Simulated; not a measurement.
# Abstraction of F: C2H2F2Si + SiH(SiH3)2 → C2H2FSi + SiH(SiH3)2F

Species: C2H2F2Si `C#C[SiH](F)F`, singlet; SiH(SiH3)2, doublet; C2H2FSi `C#C[SiH]F`, doublet; SiH(SiH3)2F, singlet. A radical takes F: the energy is the difference in strength between two Si–F bonds in different surroundings.

Shapes, held fixed at every level: PBE0-D4/def2-TZVP. Programs: an electronic-structure code. The zero-point and thermal change to 298 K, harmonic and unscaled (PBE0-D4/def2-TZVP), is -1.8 kJ/mol.

| level | kind | ΔH(298 K) (kJ/mol) | less CCSD(T)/CBS estimate |
| --- | --- | --- | --- |
| HF/def2-TZVPP | Hartree–Fock | +74.6 | -6.3 |
| PBE-D4/def2-TZVPP | GGA | +65.4 | -15.5 |
| r2SCAN-D4/def2-TZVPP | meta-GGA | +74.0 | -6.9 |
| r2SCAN0-D4/def2-TZVPP | global hybrid | +78.4 | -2.5 |
| MP2/def2-SVP | perturbation theory | +99.2 | +18.3 |
| MP2/def2-TZVPP | perturbation theory | +94.5 | +13.6 |
| CCSD(T)/def2-TZVPP | coupled cluster or CI | +83.3 | +2.4 |
| CCSD(T)/CBS estimate | coupled cluster or CI | +80.9 | 0.0 |

The highest level, CCSD(T)/CBS estimate, gives ΔH(298 K) = +80.9 kJ/mol; the levels span +65.4 to +99.2. The column of differences is taken from that level and isn't an error. No measured value is set beside it here. Spin contamination: C2H2FSi (⟨S²⟩ up to 0.82). Open shells run unrestricted unless RO is named. The CBS estimate extrapolates MP2 from def2-TZVPP and def2-QZVPP and adds CCSD(T) − MP2 in the triple-zeta set, cores frozen.

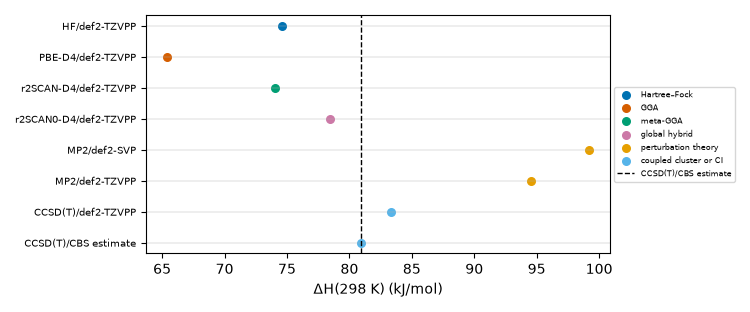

The values of the table, level by level.

Cost: 24 of the runs behind this (inputs of 6 to 11 atoms) took 1.8 s to 3.1 min of wall time each (median 5.2 s), on 2 to 4 threads of Arm Neoverse V2 (where recorded). For example: CCSD(T)/def2-SVP single point (4 runs), 1.9 to 8.5 s each; PBE0-D4/def2-TZVP vibrational analysis (4 runs), 64 s to 2.3 min each. This isn't a like-for-like benchmark. Some hosts were shared, so the times are rough. The program was a development build.
